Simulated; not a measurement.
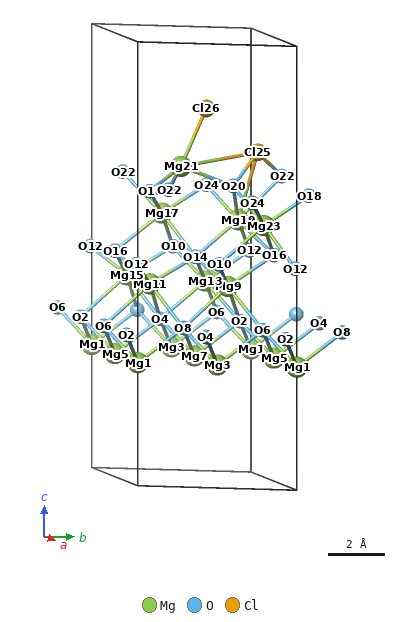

The input geometry (ball-and-stick view of the cell of the calculation, with the vacuum cut short, seen slightly off an axis; bonded neighbours outside the cell are drawn too; atoms are numbered from 1 in the order of the input). An atom can appear more than once, as a periodic image.

## Run report: Mg₆ClO₆, nudged elastic band (part 1 of 3)

The run: nudged elastic band of Mg₆ClO₆ (slab, 26 atoms in the cell). Method and program: DFT PBE, scalar-relativistic, plane waves, PAW, PAW set soft_1.

The structure derives from an entry of the Crystallography Open Database. The run did not end well. The input holds or restrains some coordinates. It belongs to a series of runs on one base structure; here: band between the two ends. Figures and captions count atoms from 1; the log counts them from 0 in places.

Input:
```yaml
crystal:
  lattice:
    - [5.951011, 0.0, 0.0]
    - [2.975505, 5.153726, 0.0]
    - [0.0, 0.0, 18.073725]
  atoms:
    - { symbol: Mg, position: [0.0, 0.0, 0.0553289] }
    - { symbol: O, position: [0.3333333, 0.8333333, 0.1225395] }
    - { symbol: Mg, position: [0.0, 0.5, 0.0553289] }
    - { symbol: O, position: [0.3333333, 0.3333333, 0.1225395] }
    - { symbol: Mg, position: [0.5, 0.0, 0.0553289] }
    - { symbol: O, position: [0.8333333, 0.8333333, 0.1225395] }
    - { symbol: Mg, position: [0.5, 0.5, 0.0553289] }
    - { symbol: O, position: [0.8333333, 0.3333333, 0.1225395] }
    - { symbol: Mg, position: [0.67268249, 0.66010947, 0.20367156] }
    - { symbol: O, position: [1.00568182, 0.50679121, 0.25920764] }
    - { symbol: Mg, position: [0.67086625, 0.17082346, 0.20444541] }
    - { symbol: O, position: [1.00976828, -0.01299562, 0.25492836] }
    - { symbol: Mg, position: [0.16578739, 0.66455211, 0.19598962] }
    - { symbol: O, position: [0.48735499, 0.50891636, 0.25543004] }
    - { symbol: Mg, position: [0.15967131, 0.1743619, 0.20377971] }
    - { symbol: O, position: [0.49800897, -0.00046935, 0.26366772] }
    - { symbol: Mg, position: [0.34919811, 0.33943531, 0.33723157] }
    - { symbol: O, position: [0.68359375, 0.16510127, 0.39234199] }
    - { symbol: Mg, position: [0.32165632, 0.82602034, 0.32703619] }
    - { symbol: O, position: [0.63701837, 0.703745, 0.40621012] }
    - { symbol: Mg, position: [0.835827, 0.31926015, 0.44939341] }
    - { symbol: O, position: [0.2258054, 0.12803341, 0.41481256] }
    - { symbol: Mg, position: [0.84627214, 0.83671714, 0.3347102] }
    - { symbol: O, position: [0.1720416, 0.6696871, 0.39118671] }
    - { symbol: Cl, position: [0.45599766, 0.91032079, 0.46925331] }
    - { symbol: Cl, position: [0.78466795, 0.49249359, 0.5662752] }
basis:
  ecutwfc: 420.0
kpoints:
  mp_grid: { grid: [3, 3, 1] }
hamiltonian:
  xc: pbe
  pseudopotentials: { kind: paw, paw: { folder: soft_1 } }
scf:
  occupations: { method: fermi_dirac, width: 0.02 }
  lower_state_search: "off"
neb:
  images: 5
  f_tol: 0.05
  initial_path: idpp
  max_iterations: 57
  constraints: [{ sites: [0, 1, 2, 3, 4, 5, 6, 7] }]
  final_atoms:
    - { symbol: Mg, position: [0.0, 0.0, 0.05532894] }
    - { symbol: O, position: [0.33333333, 0.8333334, 0.12253949] }
    - { symbol: Mg, position: [1.0e-08, 0.50000004, 0.05532894] }
    - { symbol: O, position: [0.33333332, 0.33333336, 0.12253949] }
    - { symbol: Mg, position: [0.49999997, 0.0, 0.05532894] }
    - { symbol: O, position: [0.8333333, 0.8333334, 0.12253949] }
    - { symbol: Mg, position: [0.49999998, 0.50000004, 0.05532894] }
    - { symbol: O, position: [0.83333329, 0.33333336, 0.12253949] }
    - { symbol: Mg, position: [0.66749357, 0.66765998, 0.19795682] }
    - { symbol: O, position: [0.99698581, 0.497129, 0.25980554] }
    - { symbol: Mg, position: [0.66543835, 0.16568338, 0.19959105] }
    - { symbol: O, position: [1.0025045, 0.0027619, 0.25668886] }
    - { symbol: Mg, position: [0.16543834, 0.66568297, 0.19959147] }
    - { symbol: O, position: [0.50248957, 0.50275764, 0.25670676] }
    - { symbol: Mg, position: [0.16750005, 0.16766741, 0.19795118] }
    - { symbol: O, position: [0.49700374, -0.0028871, 0.25980273] }
    - { symbol: Mg, position: [0.34138676, 0.34180801, 0.34079912] }
    - { symbol: O, position: [0.67297383, 0.17330046, 0.38887952] }
    - { symbol: Mg, position: [0.32934256, 0.82969169, 0.33269299] }
    - { symbol: O, position: [0.66807131, 0.66848029, 0.39282108] }
    - { symbol: Mg, position: [0.82933757, 0.32969177, 0.33269327] }
    - { symbol: O, position: [0.16807171, 0.16850743, 0.39280022] }
    - { symbol: Mg, position: [0.84134248, 0.84175598, 0.34075737] }
    - { symbol: O, position: [0.17289865, 0.67338796, 0.38888045] }
    - { symbol: Cl, position: [0.65991552, 0.66061207, 0.48374208] }
    - { symbol: Cl, position: [0.15954929, 1.16026078, 0.48370801] }
  order_check: true
```

Hardware: 4 threads of Intel Xeon @ 2.50GHz (Skylake/Cascade Lake), 12 GiB of memory available, shared host.

Launched with:
```bash
dft run input.yaml --threads 4 --pin off --max-ram 10240MiB --backend cpu --events-out ev --progress --plain --runs-dir out
```

What the program printed:
```
Warning: neb: disabling space-group detection — the band's intermediate images generally break the endpoint symmetry, so no spatial operation reduces the k-mesh or symmetrises the density, except that a semilocal band can use its path's symmetry ahead of convergence; time reversal is kept, so that k and −k are solved as one point where they differ and the mesh holds both, and exact exchange and, on two spinor components, a DFT+U term hold to it where the run has them: on two components no moment then forms, and a state that bears one, which a typed moment (crystal.atoms[].spin; refused beside efield: under a hybrid functional) reaches, can lie lower, under hf by electronvolts; crystal.symmetry.detect: false (a key that needs symmetry detection or time reversal refuses this as the deck is read) with time_reversal: false beside it drops time reversal too
Warning: between the path's two end points as given, atom 25 moves 4.132 Å, but a periodic copy of its final position lies 2.589 Å from its initial position (atoms with a nearer copy: 1). The path is placed between the positions as given. If the final geometry was wrapped back into the cell, it goes the long way round and its barrier is wrong: give each position of final_atoms that was wrapped, be it another atom's, in the copy that is meant, in a crystal or on a slab the one nearest to the atom's initial position, of atoms alone in their cell the one beside the others as in crystal.atoms, all in one place with crystal.atoms. If the atom really moves that far, or all atoms stand shifted by as much, ignore this warning
Engine: dft, x86_64-unknown-linux-gnu
Pseudopotentials: kind: paw
Pseudopotential: Mg, paw, valence charge 10, recommended cutoff 420 eV (normal), [file]
Pseudopotential: O, paw, valence charge 6, recommended cutoff 420 eV (normal), [file]
Pseudopotential: Cl, paw, valence charge 7, recommended cutoff 420 eV (normal), [file]
Functional definition: PBE
  parameter kappa = 0.804
  parameter beta = 0.06672455060314922
  exchange = pbe_x(kappa = kappa, mu = beta*pi^2/3)
  correlation = pbe_c(beta = beta)
parallel-image band execution: 4 concurrent image workers
NEB image 0
Crystal: 26 atoms, lattice volume = 554.319 Å³
Basis set: ecut = 420 eV, 10765 PW (Γ), exchange–correlation on 80×80×250 points (8 copies of the dense FFT grid, shifted against one another)
Bands: 129, of which v1, the nominal top of the filled ones, is band 103 counted from 1 (102 counted from 0)
Symmetry: 1 space group operations
k-points: 5 of 9 (time reversal used)
Non-local potential: Mg, projectors of the file, l = 0: 3, l = 1: 2, l = 2: 1
Non-local potential: O, projectors of the file, l = 0: 2, l = 1: 2, l = 2: 1
Non-local potential: Cl, projectors of the file, l = 0: 2, l = 1: 2, l = 2: 1
PAW form: soft (Blöchl's): semilocal exchange-correlation on the pseudo side does not see the compensation charge
PAW one-centre angular grid: Mg, 110 points (default); XC on 64 Gauss nodes
PAW one-centre angular grid: O, 110 points (default); XC on 64 Gauss nodes
PAW one-centre angular grid: Cl, 110 points (default); XC on 64 Gauss nodes
Initial density: superposition of atomic densities (neutral atoms: chi_scale 0, normalization atom)
Initial wavefunctions: pseudopotential atomic-orbital guess
Functional: x = pbe(κ = 0.804, μ = 0.2195149727645171), c = pbe(β = 0.06672455060314922)
SCF iter   1: F=—  HF=-32100.892877 eV  |F-HF|=—  |Δ(HF+E_count)|=         —  Δρ=1.18e-1  dr2=1.11e2  ethr=3.10e-3  ⟨swp⟩=7.4  Hψ=2836  notcnv=0  defer=71
preconditioner: auto → LDOS  [insulator: Δε(μ)=1.114 eV  Ē_g=12.236 eV  σ=0.020 eV  W_gap=0.59  n_scr=108 (ndim 8)  ℏωp=14.6 eV  f_vac=0.399  D(μ)=14.57/eV (n_scr^D=96)  ε∞_Penn≈2.4  β→1.0]
SCF iter   2: F=—  HF=-32229.860408 eV  |F-HF|=—  |Δ(HF+E_count)|=    1.29e2  Δρ=2.86e-1  dr2=1.86e3  ethr=3.10e-3  ⟨swp⟩=6.4  Hψ=1879  notcnv=0  defer=96  recentre
SCF iter   3: F=—  HF=-32086.115245 eV  |F-HF|=—  |Δ(HF+E_count)|=    1.44e2  Δρ=6.79e-2  dr2=5.84e1  ethr=3.10e-3  ⟨swp⟩=4.4  Hψ=1614  notcnv=0  defer=96
SCF iter   4: F=—  HF=-32082.301193 eV  |F-HF|=—  |Δ(HF+E_count)|=    3.81e0  Δρ=5.21e-2  dr2=1.28e2  ethr=3.10e-3  ⟨swp⟩=3.8  Hψ=1094  notcnv=0  defer=93
SCF iter   5: F=—  HF=-32074.365935 eV  |F-HF|=—  |Δ(HF+E_count)|=    7.94e0  Δρ=3.04e-2  dr2=1.65e1  ethr=3.10e-3  ⟨swp⟩=3.2  Hψ=1076  notcnv=0  defer=100
SCF iter   6: F=—  HF=-32072.793556 eV  |F-HF|=—  |Δ(HF+E_count)|=    1.57e0  Δρ=1.54e-2  dr2=1.23e1  ethr=3.10e-3  ⟨swp⟩=2.4  Hψ=880  notcnv=0  defer=103
SCF iter   7: F=—  HF=-32072.951268 eV  |F-HF|=—  |Δ(HF+E_count)|=   1.58e-1  Δρ=3.78e-2  dr2=2.74e1  ethr=3.10e-3  ⟨swp⟩=3.0  Hψ=830  notcnv=0  defer=99
SCF iter   8: F=—  HF=-32071.692450 eV  |F-HF|=—  |Δ(HF+E_count)|=    1.26e0  Δρ=9.19e-3  dr2=5.51e-1  ethr=3.10e-3  ⟨swp⟩=2.0  Hψ=785  notcnv=0  defer=99
SCF iter   9: F=—  HF=-32071.621521 eV  |F-HF|=—  |Δ(HF+E_count)|=   7.09e-2  Δρ=4.37e-3  dr2=1.72e-1  ethr=2.68e-4  ⟨swp⟩=3.0  Hψ=763  notcnv=0  defer=99
SCF iter  10: F=—  HF=-32071.605611 eV  |F-HF|=—  |Δ(HF+E_count)|=   1.59e-2  Δρ=3.64e-3  dr2=1.70e-1  ethr=8.37e-5  ⟨swp⟩=2.6  Hψ=852  notcnv=0  defer=99
SCF iter  11: F=—  HF=-32071.593518 eV  |F-HF|=—  |Δ(HF+E_count)|=   1.21e-2  Δρ=3.05e-3  dr2=1.33e-1  ethr=8.27e-5  ⟨swp⟩=2.0  Hψ=680  notcnv=0  defer=99
SCF iter  12: F=—  HF=-32071.583535 eV  |F-HF|=—  |Δ(HF+E_count)|=   9.98e-3  Δρ=2.04e-3  dr2=6.84e-2  ethr=6.48e-5  ⟨swp⟩=2.0  Hψ=574  notcnv=0  defer=99
SCF iter  13: F=—  HF=-32071.579508 eV  |F-HF|=—  |Δ(HF+E_count)|=   4.03e-3  Δρ=1.12e-3  dr2=1.88e-2  ethr=3.32e-5  ⟨swp⟩=2.0  Hψ=641  notcnv=0  defer=99
SCF iter  14: F=—  HF=-32071.578285 eV  |F-HF|=—  |Δ(HF+E_count)|=   1.22e-3  Δρ=8.35e-4  dr2=5.27e-3  ethr=9.13e-6  ⟨swp⟩=1.4  Hψ=687  notcnv=0  defer=99
SCF iter  15: F=—  HF=-32071.578240 eV  |F-HF|=—  |Δ(HF+E_count)|=   4.56e-5  Δρ=6.68e-4  dr2=2.77e-3  ethr=2.56e-6  ⟨swp⟩=1.6  Hψ=602  notcnv=0  defer=99
SCF iter  16: F=—  HF=-32071.578025 eV  |F-HF|=—  |Δ(HF+E_count)|=   2.15e-4  Δρ=3.55e-4  dr2=1.19e-3  ethr=1.35e-6  ⟨swp⟩=2.0  Hψ=705  notcnv=0  defer=99
SCF iter  17: F=—  HF=-32071.578011 eV  |F-HF|=—  |Δ(HF+E_count)|=   1.44e-5  Δρ=2.55e-4  dr2=5.47e-4  ethr=5.75e-7  ⟨swp⟩=1.6  Hψ=600  notcnv=0  defer=99
SCF iter  18: F=—  HF=-32071.577985 eV  |F-HF|=—  |Δ(HF+E_count)|=   2.54e-5  Δρ=1.18e-4  dr2=1.25e-4  ethr=2.66e-7  ⟨swp⟩=2.0  Hψ=677  notcnv=0  defer=99
SCF iter  19: F=—  HF=-32071.577964 eV  |F-HF|=—  |Δ(HF+E_count)|=   2.14e-5  Δρ=7.06e-5  dr2=3.43e-5  ethr=6.04e-8  ⟨swp⟩=2.0  Hψ=723  notcnv=0  defer=99
SCF iter  20: F=—  HF=-32071.577828 eV  |F-HF|=—  |Δ(HF+E_count)|=   1.36e-4  Δρ=3.95e-5  dr2=9.84e-6  ethr=1.67e-8  ⟨swp⟩=2.0  Hψ=746  notcnv=0  defer=99
SCF iter  21: F=—  HF=-32071.577829 eV  |F-HF|=—  |Δ(HF+E_count)|=   5.74e-7  Δρ=1.97e-5  dr2=2.81e-6  ethr=4.78e-9  ⟨swp⟩=2.0  Hψ=793  notcnv=0  defer=99
SCF iter  22: F=—  HF=-32071.577829 eV  |F-HF|=—  |Δ(HF+E_count)|=   1.26e-7  Δρ=1.28e-5  dr2=1.08e-6  ethr=1.36e-9  ⟨swp⟩=2.0  Hψ=785  notcnv=0  defer=99
SCF iter  23: F=—  HF=-32071.577829 eV  |F-HF|=—  |Δ(HF+E_count)|=   4.28e-8  Δρ=5.58e-6  dr2=2.27e-7  ethr=5.23e-10  ⟨swp⟩=2.0  Hψ=768  notcnv=0  defer=99
SCF iter  24: F=—  HF=-32071.577829 eV  |F-HF|=—  |Δ(HF+E_count)|=   7.41e-9  Δρ=4.27e-6  dr2=1.19e-7  ethr=4.85e-11  ⟨swp⟩=4.0  Hψ=1845  notcnv=0
SCF iter  25: F=-32071.577829 eV  HF=-32071.577829 eV  |F-HF|=2.67e-8  |Δ(HF+E_count)|=   6.44e-9  Δρ=2.69e-6  dr2=3.92e-8  ethr=4.85e-11  ⟨swp⟩=4.0  Hψ=1569  notcnv=0
SCF 1 converged in 25 iterations: F = -32071.577829 eV  dr2 = 3.92e-8
  greatest PAW one-centre occupation: 1.000 electrons in one spin orbital (limit 2), on the Mg atom at site 12 (counted from 0), in its partial waves of l = 0
NSCF: frozen V_eff on 5 k-points
NEB image 6
[...]
preconditioner: auto → LDOS  [insulator: Δε(μ)=0.614 eV  Ē_g=12.378 eV  σ=0.020 eV  W_gap=0.63  n_scr=108 (ndim 8)  ℏωp=14.6 eV  f_vac=0.428  D(μ)=14.76/eV (n_scr^D=96)  ε∞_Penn≈2.4  β→1.0]
  greatest PAW one-centre occupation: 1.000 electrons in one spin orbital (limit 2), on the Mg atom at site 16 (counted from 0), in its partial waves of l = 0
NSCF: frozen V_eff on 5 k-points
NEB end point (image 0): max|allowed force component| = 1.372e-2 eV/Å (the criterion of neb.relax_end_points is 1.000e-2)
NEB end point (image 6): max|allowed force component| = 1.699e-2 eV/Å (the criterion of neb.relax_end_points is 1.000e-2)
NEB image 1
preconditioner: auto → LDOS  [insulator: Δε(μ)=1.114 eV  Ē_g=12.159 eV  σ=0.020 eV  W_gap=0.60  n_scr=108 (ndim 8)  ℏωp=14.6 eV  f_vac=0.401  D(μ)=14.66/eV (n_scr^D=96)  ε∞_Penn≈2.4  β→1.0]
preconditioner: auto → Resta (q_TF=auto, 2.313 Å⁻¹)  ε∞=2.8  [insulator: Δε(μ)=0.346 eV  Ē_g=11.708 eV  σ=0.020 eV  W_gap=1.00  n_scr=108 (ndim 8)  ℏωp=15.8 eV  f_vac=0.427  D(μ)=0.01/eV (n_scr^D=0)  ε∞_Penn≈2.8  vacuum switching on, ρ_ref=9.9e-3 e/Å³  β→0.5]
NEB image 2
preconditioner: auto → LDOS  [insulator: Δε(μ)=0.693 eV  Ē_g=12.210 eV  σ=0.020 eV  W_gap=0.69  n_scr=108 (ndim 8)  ℏωp=14.6 eV  f_vac=0.407  D(μ)=16.95/eV (n_scr^D=108)  ε∞_Penn≈2.4  β→1.0]
  greatest PAW one-centre occupation: 1.000 electrons in one spin orbital (limit 2), on the Mg atom at site 20 (counted from 0), in its partial waves of l = 1
NEB image 3
preconditioner: auto → LDOS  [insulator: Δε(μ)=0.513 eV  Ē_g=12.237 eV  σ=0.020 eV  W_gap=0.83  n_scr=108 (ndim 8)  ℏωp=14.6 eV  f_vac=0.412  D(μ)=9.70/eV (n_scr^D=52)  ε∞_Penn≈2.4  β→1.0]
NEB image 4
preconditioner: auto → LDOS  [insulator: Δε(μ)=0.146 eV  Ē_g=12.145 eV  σ=0.020 eV  W_gap=0.68  n_scr=108 (ndim 8)  ℏωp=14.6 eV  f_vac=0.412  D(μ)=16.18/eV (n_scr^D=108)  ε∞_Penn≈2.5  β→1.0]
NEB image 5
preconditioner: auto → LDOS  [metal: Δε(μ)=0.004 eV  Ē_g=12.129 eV  σ=0.020 eV  W_gap=0.05  n_scr=108 (ndim 8)  ℏωp=14.6 eV  f_vac=0.416  D(μ)=25.12/eV (n_scr^D=226)  β→1.0]
  greatest PAW one-centre occupation: 1.000 electrons in one spin orbital (limit 2), on the Mg atom at site 22 (counted from 0), in its partial waves of l = 0
NEB iter   1: max|band force component| = 3.923e0 eV/Å  barrier→ = 3.1457 eV  barrier← = 3.0862 eV  Δτ_max = 0.1985 Å  (199 SCF iters)
NEB image 1
Initial density: handed on by an earlier stage of this run
Initial wavefunctions: those handed on with the density
preconditioner: auto → LDOS  [metal: Δε(μ)=0.031 eV  Ē_g=12.160 eV  σ=0.020 eV  W_gap=0.35  n_scr=108 (ndim 8)  ℏωp=16.4 eV  f_vac=0.412  D(μ)=17.39/eV (n_scr^D=120)  β→1.0]
NEB image 2
preconditioner: auto → LDOS  [metal: Δε(μ)=0.030 eV  Ē_g=12.118 eV  σ=0.020 eV  W_gap=0.34  n_scr=108 (ndim 8)  ℏωp=16.4 eV  f_vac=0.416  D(μ)=18.00/eV (n_scr^D=132)  β→1.0]
NEB image 3
preconditioner: auto → LDOS  [metal: Δε(μ)=0.006 eV  Ē_g=12.423 eV  σ=0.020 eV  W_gap=0.08  n_scr=108 (ndim 8)  ℏωp=16.5 eV  f_vac=0.417  D(μ)=25.55/eV (n_scr^D=226)  β→1.0]
```
